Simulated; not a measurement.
Molecular dynamics, with input and output: AlH3BrF (part 1 of 5)

System: AlH3BrF.
Method: RKS PBE0/def2-SVP.

It belongs to a series of runs on one base structure; here: dynamics from the highest image of the converged band. Figures and captions count atoms from 1; the log counts them from 0 in places.

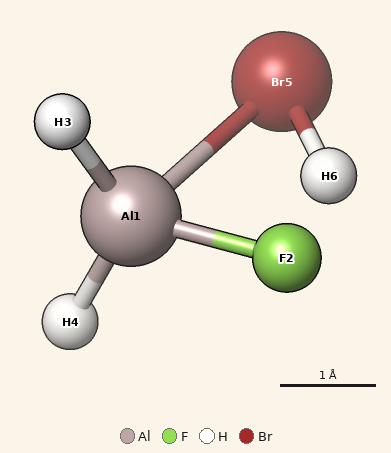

Fig. 1: The input geometry (ball-and-stick view, seen at a tilt; atoms are numbered from 1 in the order of the input). Sticks mark near contacts.

Summary:

```tsv
quantity	value
outcome	finished
mean temperature over the second half	343 K
trajectory	200 steps, 100 fs
ensemble	nve
temperature in the input	100.0 K
time step	0.5 fs
potential energy (last step)	−79384.1342 eV
mean-field energy (last step)	−79384.1342 eV
largest force (length of the vector) (last step)	1.280 eV/Å
hardware	1 thread of Arm Neoverse V2, 24 GiB of memory available, shared host
wall time	8 min
peak memory	0.15 GiB
```

Remarks:

So short a trajectory is not equilibrated.

Input:
```yaml
crystal:
  periodic: [false, false, false]
  atoms:
    - { symbol: Al, position_ang: [0.010522, -0.152182, 0.008045] }
    - { symbol: F, position_ang: [0.018091, 0.058279, 1.782186] }
    - { symbol: H, position_ang: [1.41766, 0.141995, -0.63859] }
    - { symbol: H, position_ang: [-1.419931, 0.063218, -0.617909] }
    - { symbol: Br, position_ang: [0.084131, -2.579944, 0.943174] }
    - { symbol: H, position_ang: [0.055226, -1.288767, 1.841992] }
basis:
  gaussian: { orbitals: def2-SVP }
hamiltonian:
  xc: pbe0
md:
  timestep: 0.5
  n_steps: 200
  ensemble: nve
  temperature: 100.0
  initial_velocities: maxwell_boltzmann
  seed: 6000
```

Command:
```bash
dft run input.yaml --threads 1 --pin off --max-ram 2048MiB --backend cpu --events-out ev --progress --plain --runs-dir out
```

Output:
```
Engine: dft, aarch64-unknown-linux-gnu
Functional definition: PBE0
  parameter a = 0.25
  parameter kappa = 0.804
  parameter beta = 0.06672455060314922
  exchange = (1 - a)*pbe_x(kappa = kappa, mu = beta*pi^2/3) + a*exact_x
  correlation = pbe_c(beta = beta)
801 factors; integrals over basis functions are off by at most 3.9e-4 eV
mean field evaluation 1: about -79382.6652 eV, gradient 2.8e1 eV
mean field evaluation 2: about -79380.9049 eV, gradient 4.5e1 eV
mean field evaluation 4: about -79384.0030 eV, gradient 8.9e-1 eV
mean field evaluation 8: about -79384.0117 eV, gradient 9.5e-3 eV
mean field -79384.01173454 eV, -2917.3086228287 hartree, gradient 2.7e-5 eV, S^2 0.000000; 0 other end points of the search recorded, 0 dependent functions left out
the calculation of the forces begins
reference -79384.01176167 eV, -2917.3086238254 hartree; 30, 30 occupied and 49, 49 virtual orbitals, 801 factors
md step     0: t =     0.00 fs  T =   100.0 K  F+E_penalty+E_count = -79384.01173454 eV  E_kin = 0.051704 eV  conserved = -79383.96003054 eV  (22 SCF iters)
these checks for a lower state are left out or cut short: starts, cluster_reference, orbital_swaps, neighbouring_geometries, increment
801 factors; integrals over basis functions are off by at most 3.9e-4 eV
mean field evaluation 16: about -79384.0115 eV, gradient 3.1e-4 eV
mean field -79384.01146898 eV, -2917.3086130696 hartree, gradient 1.4e-5 eV, S^2 0.000000; 0 other end points of the search recorded, 0 dependent functions left out
the calculation of the forces begins
reference -79384.01149610 eV, -2917.3086140661 hartree; 30, 30 occupied and 49, 49 virtual orbitals, 801 factors
md step     1: t =     0.50 fs  T =    99.5 K  F+E_penalty+E_count = -79384.01146898 eV  E_kin = 0.051439 eV  conserved = -79383.96002957 eV  (22 SCF iters)
[... from here on the SCF iterations and repeated set-up lines of each step are left out, up to the last step ...]
md step     2: t =     1.00 fs  T =    98.1 K  F+E_penalty+E_count = -79384.01072461 eV  E_kin = 0.050698 eV  conserved = -79383.96002670 eV  (22 SCF iters)
md step     3: t =     1.50 fs  T =    95.8 K  F+E_penalty+E_count = -79384.00954455 eV  E_kin = 0.049522 eV  conserved = -79383.96002264 eV  (22 SCF iters)
md step     4: t =     2.00 fs  T =    92.8 K  F+E_penalty+E_count = -79384.00799362 eV  E_kin = 0.047976 eV  conserved = -79383.96001748 eV  (22 SCF iters)
md step     5: t =     2.50 fs  T =    89.2 K  F+E_penalty+E_count = -79384.00615343 eV  E_kin = 0.046142 eV  conserved = -79383.96001184 eV  (22 SCF iters)
md step     6: t =     3.00 fs  T =    85.3 K  F+E_penalty+E_count = -79384.00411448 eV  E_kin = 0.044108 eV  conserved = -79383.96000611 eV  (22 SCF iters)
md step     7: t =     3.50 fs  T =    81.2 K  F+E_penalty+E_count = -79384.00196895 eV  E_kin = 0.041968 eV  conserved = -79383.96000074 eV  (22 SCF iters)
md step     8: t =     4.00 fs  T =    77.0 K  F+E_penalty+E_count = -79383.99980338 eV  E_kin = 0.039807 eV  conserved = -79383.95999609 eV  (22 SCF iters)
md step     9: t =     4.50 fs  T =    72.9 K  F+E_penalty+E_count = -79383.99769289 eV  E_kin = 0.037700 eV  conserved = -79383.95999243 eV  (22 SCF iters)
md step    10: t =     5.00 fs  T =    69.1 K  F+E_penalty+E_count = -79383.99569702 eV  E_kin = 0.035707 eV  conserved = -79383.95998987 eV  (22 SCF iters)
md step    11: t =     5.50 fs  T =    65.5 K  F+E_penalty+E_count = -79383.99385782 eV  E_kin = 0.033869 eV  conserved = -79383.95998843 eV  (22 SCF iters)
md step    12: t =     6.00 fs  T =    62.3 K  F+E_penalty+E_count = -79383.99219983 eV  E_kin = 0.032212 eV  conserved = -79383.95998795 eV  (22 SCF iters)
md step    13: t =     6.50 fs  T =    59.5 K  F+E_penalty+E_count = -79383.99073210 eV  E_kin = 0.030744 eV  conserved = -79383.95998821 eV  (22 SCF iters)
md step    14: t =     7.00 fs  T =    57.0 K  F+E_penalty+E_count = -79383.98945148 eV  E_kin = 0.029462 eV  conserved = -79383.95998905 eV  (22 SCF iters)
md step    15: t =     7.50 fs  T =    54.8 K  F+E_penalty+E_count = -79383.98834622 eV  E_kin = 0.028356 eV  conserved = -79383.95999005 eV  (22 SCF iters)
md step    16: t =     8.00 fs  T =    53.0 K  F+E_penalty+E_count = -79383.98740077 eV  E_kin = 0.027409 eV  conserved = -79383.95999145 eV  (22 SCF iters)
md step    17: t =     8.50 fs  T =    51.5 K  F+E_penalty+E_count = -79383.98659766 eV  E_kin = 0.026605 eV  conserved = -79383.95999235 eV  (22 SCF iters)
md step    18: t =     9.00 fs  T =    50.1 K  F+E_penalty+E_count = -79383.98592244 eV  E_kin = 0.025929 eV  conserved = -79383.95999299 eV  (22 SCF iters)
md step    19: t =     9.50 fs  T =    49.1 K  F+E_penalty+E_count = -79383.98536405 eV  E_kin = 0.025371 eV  conserved = -79383.95999336 eV  (23 SCF iters)
md step    20: t =    10.00 fs  T =    48.2 K  F+E_penalty+E_count = -79383.98491576 eV  E_kin = 0.024922 eV  conserved = -79383.95999345 eV  (22 SCF iters)
md step    21: t =    10.50 fs  T =    47.5 K  F+E_penalty+E_count = -79383.98457516 eV  E_kin = 0.024582 eV  conserved = -79383.95999334 eV  (22 SCF iters)
md step    22: t =    11.00 fs  T =    47.1 K  F+E_penalty+E_count = -79383.98434321 eV  E_kin = 0.024350 eV  conserved = -79383.95999309 eV  (22 SCF iters)
md step    23: t =    11.50 fs  T =    46.9 K  F+E_penalty+E_count = -79383.98422311 eV  E_kin = 0.024230 eV  conserved = -79383.95999285 eV  (22 SCF iters)
md step    24: t =    12.00 fs  T =    46.9 K  F+E_penalty+E_count = -79383.98421875 eV  E_kin = 0.024226 eV  conserved = -79383.95999258 eV  (22 SCF iters)
md step    25: t =    12.50 fs  T =    47.1 K  F+E_penalty+E_count = -79383.98433391 eV  E_kin = 0.024342 eV  conserved = -79383.95999239 eV  (22 SCF iters)
md step    26: t =    13.00 fs  T =    47.5 K  F+E_penalty+E_count = -79383.98457117 eV  E_kin = 0.024579 eV  conserved = -79383.95999231 eV  (22 SCF iters)
md step    27: t =    13.50 fs  T =    48.2 K  F+E_penalty+E_count = -79383.98493157 eV  E_kin = 0.024939 eV  conserved = -79383.95999231 eV  (22 SCF iters)
md step    28: t =    14.00 fs  T =    49.2 K  F+E_penalty+E_count = -79383.98541478 eV  E_kin = 0.025422 eV  conserved = -79383.95999236 eV  (21 SCF iters)
md step    29: t =    14.50 fs  T =    50.3 K  F+E_penalty+E_count = -79383.98601982 eV  E_kin = 0.026027 eV  conserved = -79383.95999265 eV  (21 SCF iters)
md step    30: t =    15.00 fs  T =    51.7 K  F+E_penalty+E_count = -79383.98674503 eV  E_kin = 0.026752 eV  conserved = -79383.95999266 eV  (21 SCF iters)
md step    31: t =    15.50 fs  T =    53.4 K  F+E_penalty+E_count = -79383.98759040 eV  E_kin = 0.027598 eV  conserved = -79383.95999255 eV  (21 SCF iters)
md step    32: t =    16.00 fs  T =    55.2 K  F+E_penalty+E_count = -79383.98855761 eV  E_kin = 0.028565 eV  conserved = -79383.95999229 eV  (21 SCF iters)
md step    33: t =    16.50 fs  T =    57.4 K  F+E_penalty+E_count = -79383.98965085 eV  E_kin = 0.029659 eV  conserved = -79383.95999186 eV  (21 SCF iters)
md step    34: t =    17.00 fs  T =    59.7 K  F+E_penalty+E_count = -79383.99087694 eV  E_kin = 0.030886 eV  conserved = -79383.95999126 eV  (21 SCF iters)
md step    35: t =    17.50 fs  T =    62.4 K  F+E_penalty+E_count = -79383.99224496 eV  E_kin = 0.032254 eV  conserved = -79383.95999062 eV  (22 SCF iters)
md step    36: t =    18.00 fs  T =    65.3 K  F+E_penalty+E_count = -79383.99376488 eV  E_kin = 0.033775 eV  conserved = -79383.95999003 eV  (22 SCF iters)
md step    37: t =    18.50 fs  T =    68.6 K  F+E_penalty+E_count = -79383.99544583 eV  E_kin = 0.035456 eV  conserved = -79383.95998953 eV  (22 SCF iters)
md step    38: t =    19.00 fs  T =    72.2 K  F+E_penalty+E_count = -79383.99729426 eV  E_kin = 0.037305 eV  conserved = -79383.95998944 eV  (22 SCF iters)
md step    39: t =    19.50 fs  T =    76.1 K  F+E_penalty+E_count = -79383.99931111 eV  E_kin = 0.039321 eV  conserved = -79383.95998982 eV  (22 SCF iters)
md step    40: t =    20.00 fs  T =    80.3 K  F+E_penalty+E_count = -79384.00149017 eV  E_kin = 0.041499 eV  conserved = -79383.95999075 eV  (22 SCF iters)
md step    41: t =    20.50 fs  T =    84.8 K  F+E_penalty+E_count = -79384.00381661 eV  E_kin = 0.043824 eV  conserved = -79383.95999230 eV  (23 SCF iters)
md step    42: t =    21.00 fs  T =    89.5 K  F+E_penalty+E_count = -79384.00626644 eV  E_kin = 0.046272 eV  conserved = -79383.95999435 eV  (22 SCF iters)
md step    43: t =    21.50 fs  T =    94.4 K  F+E_penalty+E_count = -79384.00880739 eV  E_kin = 0.048811 eV  conserved = -79383.95999685 eV  (22 SCF iters)
md step    44: t =    22.00 fs  T =    99.4 K  F+E_penalty+E_count = -79384.01140053 eV  E_kin = 0.051401 eV  conserved = -79383.95999959 eV  (22 SCF iters)
md step    45: t =    22.50 fs  T =   104.4 K  F+E_penalty+E_count = -79384.01400314 eV  E_kin = 0.054001 eV  conserved = -79383.96000246 eV  (22 SCF iters)
md step    46: t =    23.00 fs  T =   109.4 K  F+E_penalty+E_count = -79384.01657179 eV  E_kin = 0.056566 eV  conserved = -79383.96000532 eV  (22 SCF iters)
md step    47: t =    23.50 fs  T =   114.2 K  F+E_penalty+E_count = -79384.01906540 eV  E_kin = 0.059058 eV  conserved = -79383.96000782 eV  (22 SCF iters)
md step    48: t =    24.00 fs  T =   118.8 K  F+E_penalty+E_count = -79384.02144794 eV  E_kin = 0.061439 eV  conserved = -79383.96000940 eV  (25 SCF iters)
md step    49: t =    24.50 fs  T =   123.2 K  F+E_penalty+E_count = -79384.02369217 eV  E_kin = 0.063681 eV  conserved = -79383.96001112 eV  (25 SCF iters)
md step    50: t =    25.00 fs  T =   127.2 K  F+E_penalty+E_count = -79384.02577731 eV  E_kin = 0.065765 eV  conserved = -79383.96001251 eV  (25 SCF iters)
md step    51: t =    25.50 fs  T =   130.9 K  F+E_penalty+E_count = -79384.02769063 eV  E_kin = 0.067677 eV  conserved = -79383.96001373 eV  (25 SCF iters)
md step    52: t =    26.00 fs  T =   134.2 K  F+E_penalty+E_count = -79384.02942543 eV  E_kin = 0.069411 eV  conserved = -79383.96001487 eV  (25 SCF iters)
md step    53: t =    26.50 fs  T =   137.2 K  F+E_penalty+E_count = -79384.03097935 eV  E_kin = 0.070963 eV  conserved = -79383.96001591 eV  (25 SCF iters)
md step    54: t =    27.00 fs  T =   139.9 K  F+E_penalty+E_count = -79384.03235344 eV  E_kin = 0.072336 eV  conserved = -79383.96001708 eV  (25 SCF iters)
md step    55: t =    27.50 fs  T =   142.2 K  F+E_penalty+E_count = -79384.03355194 eV  E_kin = 0.073534 eV  conserved = -79383.96001826 eV  (25 SCF iters)
md step    56: t =    28.00 fs  T =   144.2 K  F+E_penalty+E_count = -79384.03458477 eV  E_kin = 0.074566 eV  conserved = -79383.96001875 eV  (25 SCF iters)
md step    57: t =    28.50 fs  T =   145.9 K  F+E_penalty+E_count = -79384.03547446 eV  E_kin = 0.075456 eV  conserved = -79383.96001822 eV  (25 SCF iters)
md step    58: t =    29.00 fs  T =   147.5 K  F+E_penalty+E_count = -79384.03626391 eV  E_kin = 0.076248 eV  conserved = -79383.96001560 eV  (25 SCF iters)
md step    59: t =    29.50 fs  T =   149.0 K  F+E_penalty+E_count = -79384.03702797 eV  E_kin = 0.077018 eV  conserved = -79383.96001032 eV  (25 SCF iters)
md step    60: t =    30.00 fs  T =   150.6 K  F+E_penalty+E_count = -79384.03788182 eV  E_kin = 0.077880 eV  conserved = -79383.96000213 eV  (25 SCF iters)
md step    61: t =    30.50 fs  T =   152.8 K  F+E_penalty+E_count = -79384.03898297 eV  E_kin = 0.078991 eV  conserved = -79383.95999150 eV  (23 SCF iters)
md step    62: t =    31.00 fs  T =   155.8 K  F+E_penalty+E_count = -79384.04052100 eV  E_kin = 0.080541 eV  conserved = -79383.95998003 eV  (25 SCF iters)
md step    63: t =    31.50 fs  T =   160.0 K  F+E_penalty+E_count = -79384.04269089 eV  E_kin = 0.082721 eV  conserved = -79383.95997036 eV  (25 SCF iters)
md step    64: t =    32.00 fs  T =   165.7 K  F+E_penalty+E_count = -79384.04565079 eV  E_kin = 0.085685 eV  conserved = -79383.95996529 eV  (25 SCF iters)
md step    65: t =    32.50 fs  T =   173.1 K  F+E_penalty+E_count = -79384.04947470 eV  E_kin = 0.089506 eV  conserved = -79383.95996842 eV  (22 SCF iters)
md step    66: t =    33.00 fs  T =   182.1 K  F+E_penalty+E_count = -79384.05410910 eV  E_kin = 0.094129 eV  conserved = -79383.95998058 eV  (22 SCF iters)
md step    67: t =    33.50 fs  T =   192.2 K  F+E_penalty+E_count = -79384.05935776 eV  E_kin = 0.099357 eV  conserved = -79383.96000071 eV  (22 SCF iters)
md step    68: t =    34.00 fs  T =   202.8 K  F+E_penalty+E_count = -79384.06490014 eV  E_kin = 0.104875 eV  conserved = -79383.96002539 eV  (22 SCF iters)
md step    69: t =    34.50 fs  T =   213.3 K  F+E_penalty+E_count = -79384.07034536 eV  E_kin = 0.110296 eV  conserved = -79383.96004981 eV  (22 SCF iters)
md step    70: t =    35.00 fs  T =   222.9 K  F+E_penalty+E_count = -79384.07530850 eV  E_kin = 0.115240 eV  conserved = -79383.96006881 eV  (22 SCF iters)
md step    71: t =    35.50 fs  T =   231.0 K  F+E_penalty+E_count = -79384.07948947 eV  E_kin = 0.119411 eV  conserved = -79383.96007858 eV  (22 SCF iters)
md step    72: t =    36.00 fs  T =   237.2 K  F+E_penalty+E_count = -79384.08273337 eV  E_kin = 0.122656 eV  conserved = -79383.96007741 eV  (22 SCF iters)
md step    73: t =    36.50 fs  T =   241.7 K  F+E_penalty+E_count = -79384.08505968 eV  E_kin = 0.124994 eV  conserved = -79383.96006555 eV  (22 SCF iters)
md step    74: t =    37.00 fs  T =   244.9 K  F+E_penalty+E_count = -79384.08665756 eV  E_kin = 0.126612 eV  conserved = -79383.96004518 eV  (22 SCF iters)
md step    75: t =    37.50 fs  T =   247.2 K  F+E_penalty+E_count = -79384.08785107 eV  E_kin = 0.127831 eV  conserved = -79383.96001979 eV  (22 SCF iters)
md step    76: t =    38.00 fs  T =   249.6 K  F+E_penalty+E_count = -79384.08904349 eV  E_kin = 0.129050 eV  conserved = -79383.95999362 eV  (22 SCF iters)
md step    77: t =    38.50 fs  T =   252.7 K  F+E_penalty+E_count = -79384.09064999 eV  E_kin = 0.130679 eV  conserved = -79383.95997102 eV  (22 SCF iters)
md step    78: t =    39.00 fs  T =   257.4 K  F+E_penalty+E_count = -79384.09302734 eV  E_kin = 0.133071 eV  conserved = -79383.95995623 eV  (22 SCF iters)
md step    79: t =    39.50 fs  T =   263.9 K  F+E_penalty+E_count = -79384.09640702 eV  E_kin = 0.136454 eV  conserved = -79383.95995301 eV  (22 SCF iters)
md step    80: t =    40.00 fs  T =   272.5 K  F+E_penalty+E_count = -79384.10083843 eV  E_kin = 0.140875 eV  conserved = -79383.95996373 eV  (25 SCF iters)
md step    81: t =    40.50 fs  T =   282.7 K  F+E_penalty+E_count = -79384.10615228 eV  E_kin = 0.146163 eV  conserved = -79383.95998890 eV  (25 SCF iters)
md step    82: t =    41.00 fs  T =   293.8 K  F+E_penalty+E_count = -79384.11195639 eV  E_kin = 0.151930 eV  conserved = -79383.96002653 eV  (23 SCF iters)
md step    83: t =    41.50 fs  T =   304.8 K  F+E_penalty+E_count = -79384.11767874 eV  E_kin = 0.157609 eV  conserved = -79383.96006992 eV  (25 SCF iters)
md step    84: t =    42.00 fs  T =   314.4 K  F+E_penalty+E_count = -79384.12267568 eV  E_kin = 0.162568 eV  conserved = -79383.96010810 eV  (24 SCF iters)
md step    85: t =    42.50 fs  T =   321.6 K  F+E_penalty+E_count = -79384.12640475 eV  E_kin = 0.166277 eV  conserved = -79383.96012727 eV  (24 SCF iters)
md step    86: t =    43.00 fs  T =   325.9 K  F+E_penalty+E_count = -79384.12863459 eV  E_kin = 0.168519 eV  conserved = -79383.96011555 eV  (24 SCF iters)
md step    87: t =    43.50 fs  T =   327.9 K  F+E_penalty+E_count = -79384.12961885 eV  E_kin = 0.169550 eV  conserved = -79383.96006924 eV  (24 SCF iters)
md step    88: t =    44.00 fs  T =   329.0 K  F+E_penalty+E_count = -79384.13013123 eV  E_kin = 0.170131 eV  conserved = -79383.96000018 eV  (25 SCF iters)
md step    89: t =    44.50 fs  T =   331.4 K  F+E_penalty+E_count = -79384.13127202 eV  E_kin = 0.171337 eV  conserved = -79383.95993453 eV  (25 SCF iters)
md step    90: t =    45.00 fs  T =   336.8 K  F+E_penalty+E_count = -79384.13406394 eV  E_kin = 0.174162 eV  conserved = -79383.95990233 eV  (21 SCF iters)
md step    91: t =    45.50 fs  T =   346.4 K  F+E_penalty+E_count = -79384.13899945 eV  E_kin = 0.179078 eV  conserved = -79383.95992128 eV  (22 SCF iters)
md step    92: t =    46.00 fs  T =   359.3 K  F+E_penalty+E_count = -79384.14578231 eV  E_kin = 0.185798 eV  conserved = -79383.95998476 eV  (22 SCF iters)
md step    93: t =    46.50 fs  T =   374.0 K  F+E_penalty+E_count = -79384.15342848 eV  E_kin = 0.193363 eV  conserved = -79383.96006592 eV  (22 SCF iters)
md step    94: t =    47.00 fs  T =   387.9 K  F+E_penalty+E_count = -79384.16067555 eV  E_kin = 0.200543 eV  conserved = -79383.96013214 eV  (25 SCF iters)
md step    95: t =    47.50 fs  T =   399.0 K  F+E_penalty+E_count = -79384.16648016 eV  E_kin = 0.206319 eV  conserved = -79383.96016131 eV  (24 SCF iters)
md step    96: t =    48.00 fs  T =   406.6 K  F+E_penalty+E_count = -79384.17036518 eV  E_kin = 0.210216 eV  conserved = -79383.96014871 eV  (24 SCF iters)
md step    97: t =    48.50 fs  T =   410.8 K  F+E_penalty+E_count = -79384.17250517 eV  E_kin = 0.212401 eV  conserved = -79383.96010403 eV  (24 SCF iters)
md step    98: t =    49.00 fs  T =   413.0 K  F+E_penalty+E_count = -79384.17358435 eV  E_kin = 0.213540 eV  conserved = -79383.96004442 eV  (22 SCF iters)
md step    99: t =    49.50 fs  T =   415.0 K  F+E_penalty+E_count = -79384.17453335 eV  E_kin = 0.214546 eV  conserved = -79383.95998745 eV  (22 SCF iters)
md step   100: t =    50.00 fs  T =   418.3 K  F+E_penalty+E_count = -79384.17625013 eV  E_kin = 0.216303 eV  conserved = -79383.95994718 eV  (22 SCF iters)
md step   101: t =    50.50 fs  T =   424.4 K  F+E_penalty+E_count = -79384.17937095 eV  E_kin = 0.219438 eV  conserved = -79383.95993316 eV  (22 SCF iters)
md step   102: t =    51.00 fs  T =   433.6 K  F+E_penalty+E_count = -79384.18411758 eV  E_kin = 0.224168 eV  conserved = -79383.95994930 eV  (23 SCF iters)
md step   103: t =    51.50 fs  T =   445.3 K  F+E_penalty+E_count = -79384.19023329 eV  E_kin = 0.230240 eV  conserved = -79383.95999378 eV  (22 SCF iters)
md step   104: t =    52.00 fs  T =   458.3 K  F+E_penalty+E_count = -79384.19701476 eV  E_kin = 0.236956 eV  conserved = -79383.96005865 eV  (24 SCF iters)
md step   105: t =    52.50 fs  T =   470.6 K  F+E_penalty+E_count = -79384.20345114 eV  E_kin = 0.243323 eV  conserved = -79383.96012838 eV  (24 SCF iters)
md step   106: t =    53.00 fs  T =   480.2 K  F+E_penalty+E_count = -79384.20847886 eV  E_kin = 0.248298 eV  conserved = -79383.96018097 eV  (24 SCF iters)
md step   107: t =    53.50 fs  T =   485.7 K  F+E_penalty+E_count = -79384.21132646 eV  E_kin = 0.251133 eV  conserved = -79383.96019379 eV  (24 SCF iters)
md step   108: t =    54.00 fs  T =   486.8 K  F+E_penalty+E_count = -79384.21185878 eV  E_kin = 0.251705 eV  conserved = -79383.96015355 eV  (24 SCF iters)
md step   109: t =    54.50 fs  T =   484.9 K  F+E_penalty+E_count = -79384.21076219 eV  E_kin = 0.250694 eV  conserved = -79383.96006831 eV  (24 SCF iters)
md step   110: t =    55.00 fs  T =   482.4 K  F+E_penalty+E_count = -79384.20939836 eV  E_kin = 0.249427 eV  conserved = -79383.95997146 eV  (24 SCF iters)
```
